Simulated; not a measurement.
C$_{6}$H$_{3}$FZr

The calculation's input:

```
crystal:
  periodic: [false, false, false]
  atoms:
    - symbol: C
      position_ang: [-0.644905, 0.320473, 3.104197]
    - symbol: C
      position_ang: [-0.689943, 0.241614, 1.880236]
    - symbol: C
      position_ang: [0.651393, 1.523647, -1.136139]
    - symbol: C
      position_ang: [1.451448, 2.324468, -1.610409]
    - symbol: C
      position_ang: [-0.172185, -1.911233, -0.883223]
    - symbol: C
      position_ang: [0.164174, -3.044052, -1.214758]
    - symbol: F
      position_ang: [-2.492609, 0.469124, -0.903575]
    - symbol: Zr
      position_ang: [-0.748106, 0.096291, -0.286261]
    - symbol: H
      position_ang: [-0.603152, 0.389151, 4.178654]
    - symbol: H
      position_ang: [2.155515, 3.026454, -2.025648]
    - symbol: H
      position_ang: [0.461492, -4.038237, -1.504782]
basis:
  gaussian:
    orbitals: def2-SVPD
output: {forces: true, orbitals: {seedname: orbitals}}
hamiltonian:
  xc: {name: PBE0}
```

Run with:

```sh
dft run input.yaml --threads 2 --pin off --max-ram 6090MiB --events-out events.jsonl --progress --plain --runs-dir runs
```

Geometry: PBE0-D4/def2-SVP; core potentials replace the inner electrons of Zr.

Method: isolated molecule in a Gaussian basis; Kohn-Sham density functional theory, functional PBE0.

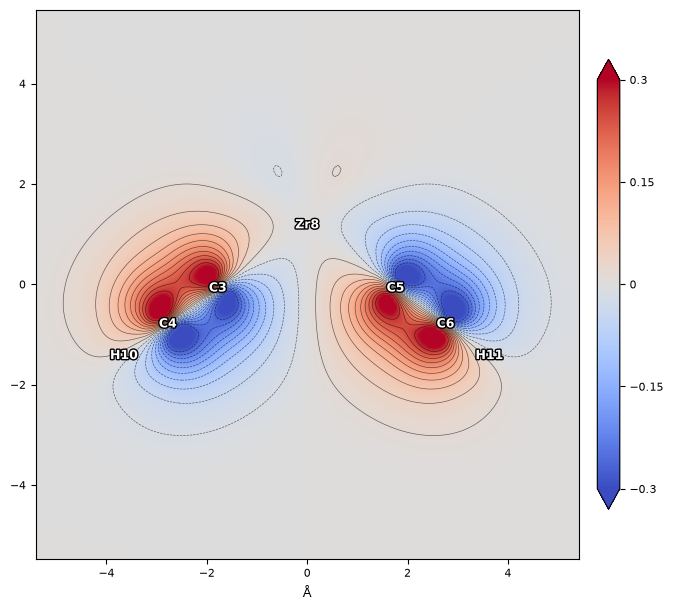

Figure 1. The HOMO on the plane of atoms C3, Zr8 and C5 (values in Å⁻³ᐟ²; the overall sign is arbitrary).

### Where does this orbital lie, and at what energy?

It lies mainly on C1 (about 15 %), C4 (about 15 %), C6 (about 15 %), C2 (about 15 %), C3 (about 15 %) and C5 (about 15 %). Its energy is −8.26 eV.

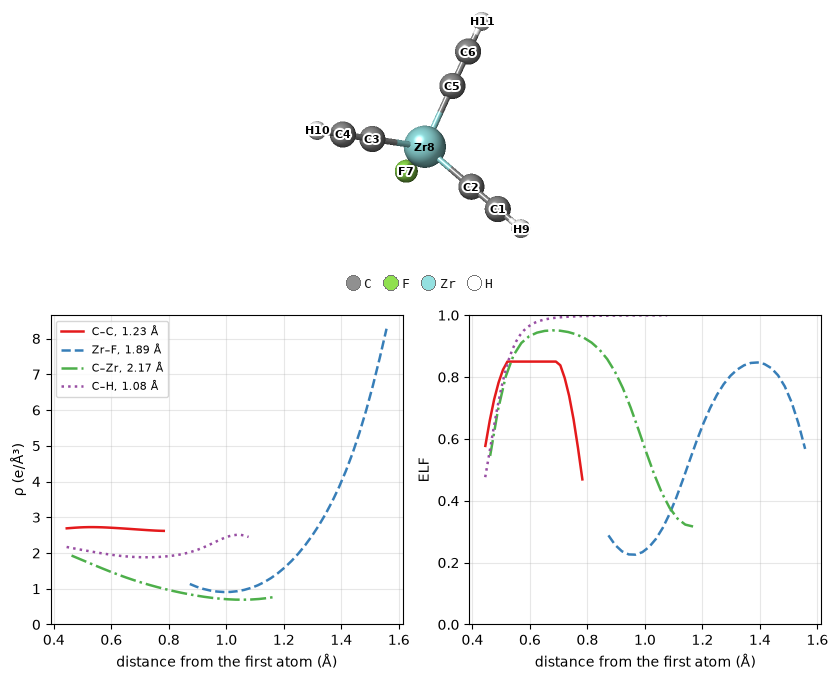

Figure 2. Electron density and electron localisation function along straight lines between neighbouring atoms. The curves leave out the atomic cores. The structure is drawn too.

### What can be read from the curves?

C–C (1.23 Å): ρ at the midpoint is about 2.7 e/Å³; the ELF peaks at about 0.85 between the atoms; a short, multiple covalent bond.
Zr–F (1.89 Å): ρ at the midpoint is about 0.95 e/Å³; the ELF peaks at about 0.85 in the valence shell of F, 0.5 Å from its nucleus, and drops to about 0.25 between the two atoms.
C–Zr (2.17 Å): ρ at the midpoint is about 0.7 e/Å³; the ELF peaks at about 0.95 in the valence shell of C, 0.7 Å from its nucleus, and is about 0.40 at the midpoint.
C–H (1.08 Å): ρ is about 2 e/Å³ halfway; the ELF climbs to about 1 towards the hydrogen, as it does in any bond to H (an ordinary covalent bond to hydrogen).

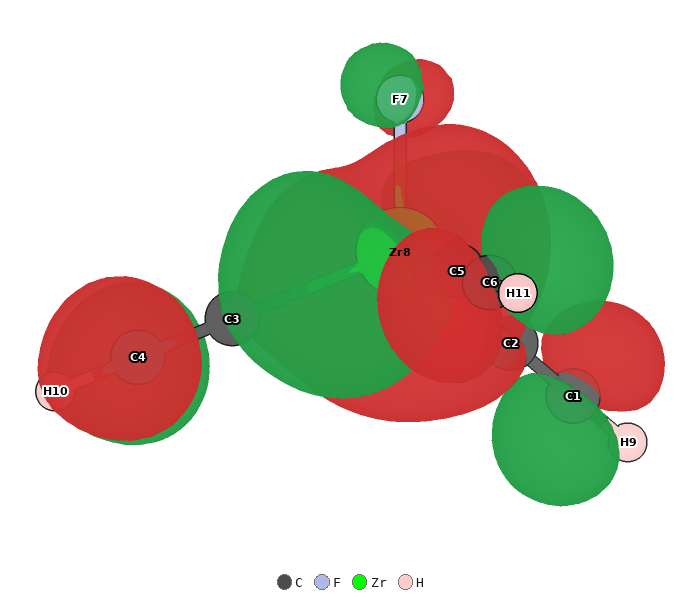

Figure 3. The LUMO at ±0.06 Å⁻³ᐟ² (green and red are the two phases), seen from one side.

### Describe this orbital and give its energy.

By Hirshfeld shares it lies mainly on Zr8 (about 55 %), C1 (about 5 %), C4 (about 5 %) and C6 (about 5 %). It is one of a degenerate set, so its orientation is arbitrary. Its energy is −2.66 eV.

Time and hardware: the run behind this (11 atoms in its input) took 11 s on 2 threads of Arm Neoverse V2. The host was shared with other jobs. The program was a development build.
